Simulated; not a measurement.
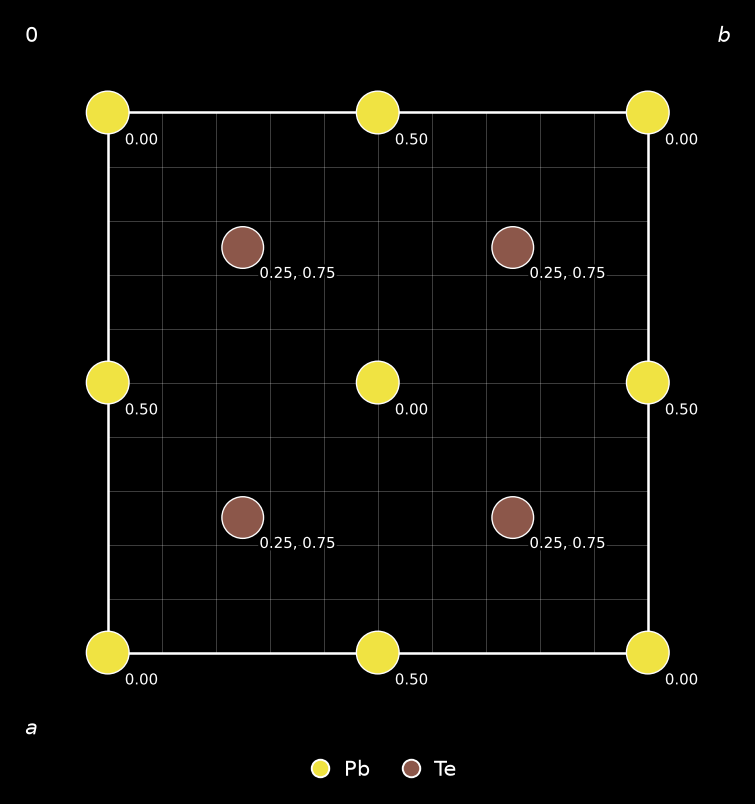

Plan of a unit cell projected along c (a down the page, b across); the numbers are heights as fractions of c, and atoms on the cell's edges are repeated. The grid marks tenths of a and b. Source: coordinates from a relaxation with DFT PBEsol, scalar-relativistic, plane waves, PAW; the starting structure was generated, so it need not be a known form of this composition. All values are computed from the atomic coordinates in the standard setting (tolerance 0.002 Å).

a = 7.465 Å, b = 7.465 Å, c = 7.465 Å, α = 90.00°, β = 90.00°, γ = 90.00°.

What does the cell contain?

Answer. 4 Pb, 8 Te: Te2Pb, Z = 4.

Which space group?

Answer. Fm-3m, No. 225, face-centred cubic.

Give the independent sites, coordinates to two places.

Answer.
```
atom  site  symmetry     x     y     z
  Pb    4a      m-3m  0.00  0.00  0.00
  Te    8c      -43m  0.25  0.75  0.75
```

Time and hardware: the PBEsol elastic-constant run behind this (3 atoms in its input) needed 59 s (wall time) on 4 threads (processor not recorded). The program was a development build.
